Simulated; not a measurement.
# Band structure of 1T-SrCl₂ monolayer in an electric field

1T-SrCl₂ monolayer, with a = 4.399 Å in the plane. Calculated with the PBE functional (a plane-wave cutoff of 420 eV and 12 × 12 × 1 k-points). The field stands at right angles to the layer. Each panel has its zero at its own valence-band top.

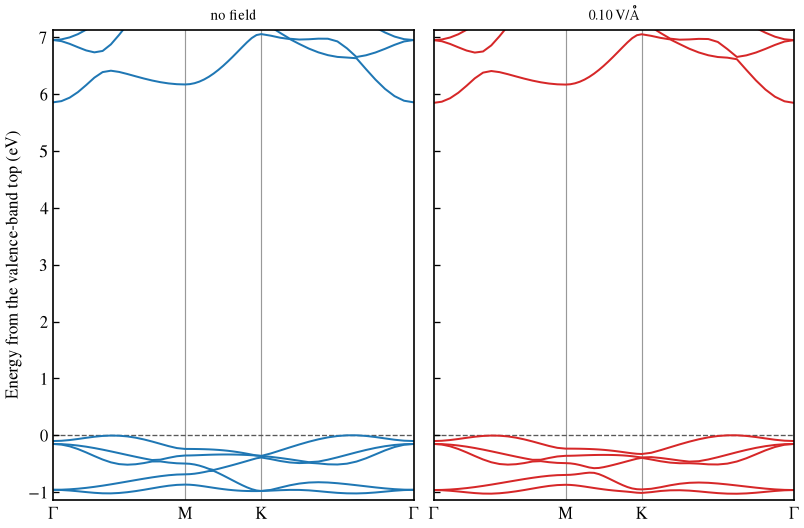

| field | gap on the path (eV) | smallest vertical gap (eV) | valence top | conduction bottom |
| --- | --- | --- | --- | --- |
| no field | 5.86 | 5.96 | between Γ and K (about 37 % of the way from Γ) | Γ |
| 0.10 V/Å | 5.85 | 5.95 | between Γ and K (about 37 % of the way from Γ) | Γ |

The gap on this path changes by less than 0.01 eV. Gaps from PBE tend to fall short of measured ones, often by a third or more.

What the underlying runs cost (PBE-D3(BJ), SrCl2, 3 atoms, k-mesh 12×12×1, cutoff 420 eV), all on 2 threads of Intel Xeon 6975P-C (Granite Rapids), shared host:

| run | wall time |
| --- | --- |
| SCF, bands and DOS | 6.8 s |
| SCF and bands | 6.4 s |
